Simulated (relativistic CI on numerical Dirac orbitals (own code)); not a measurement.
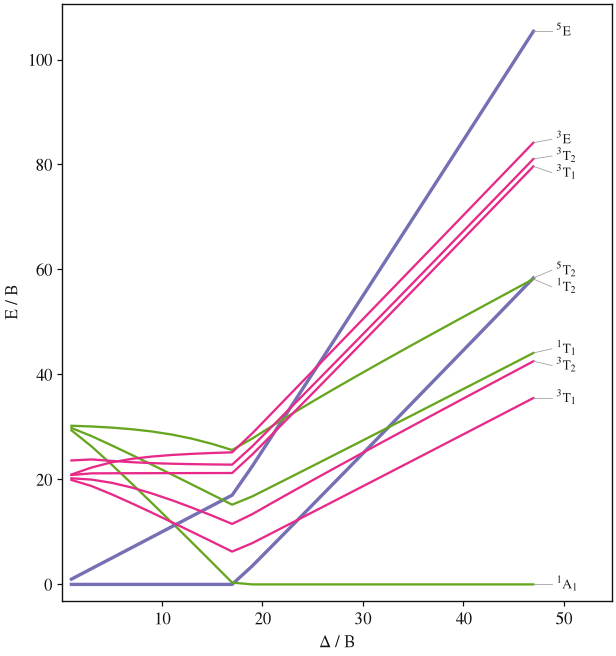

Term energies above the ground term against the cubic field splitting, with B = 750 cm⁻¹, C = 3,030 cm⁻¹. Parametric ligand-field model of a d shell (Racah B and C, crystal field, no spin-orbit coupling), computed by exact diagonalisation. Parity subscripts are left off.

> For which dⁿ configuration and site is this Tanabe–Sugano diagram drawn?

d⁶ in an octahedral field (d⁴ in a tetrahedral field gives the same diagram). The ground state changes: ⁵T₂ from Δ/B = 1.00, then ¹A₁ from Δ/B = 19.0. This is a change of spin, from S = 2.0 to S = 0.0, between Δ/B = 17.0 and Δ/B = 19.0. At Δ/B = 47.0 the lowest spin-allowed transitions from ¹A₁ go to ¹T₁ at 33,100 cm⁻¹ (302 nm), ¹T₂ at 43,600 cm⁻¹ (229 nm) and ¹T₂ at 67,500 cm⁻¹ (148 nm).
